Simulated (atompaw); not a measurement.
Input of atompaw 4.2.0.5:

```
Te 52
GGA-PBESOL scalarrelativistic loggrid 1500 logderivrange -4 5 226
5 5 4 0 0 0
5 1 3
0 0 0
c
c
c
c
v
c
c
c
v
c
c
1
1.90 1.60 1.45 1.25
y
1
n
y
-0.25
n
custom rrkj vanderbiltortho sinc
2 0 troulliermartins
1.75
1.75
1.90
1.90
```

Command:
```bash
atompaw < Te.input > Te.log
```

Functional and relativity: PBEsol, scalar-relativistic.

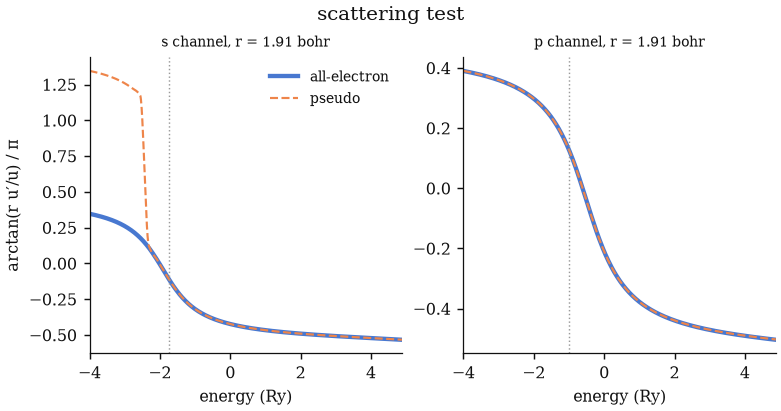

Unwrapped phase arctan(r u′/u) in units of π against energy, all-electron (solid) and pseudo (dashed); the pseudo phase is matched to the all-electron one at the reference energy. Here u = r R(r). A near-vertical step is a level narrower than the spacing of the points behind the curves. The dotted line marks the reference energy of the channel.

Q: How far from the reference energy is each channel transferable, at a tolerance of 0.05 rad?

A: s: from about -2.3 Ry upwards; p: over the whole range drawn.

Q: Does the potential have spurious states?

A: Going away from the reference energies, the phases part by more than π/2 in: s at about -2.4 Ry (below its reference energy, pseudo phase higher, at the flagged ghost). Such a step is either a state that only one of the two atoms has or an ordinary level shifted in energy. The separate test gives: ghost states below the valence levels: s at -1699.4 eV, p at -768.2 eV, p at -97.9 eV, s at -31.8 eV. The other bound ghosts lie below the range of the plot.

The atompaw run behind this took 1.9 s on one thread (processor not recorded).
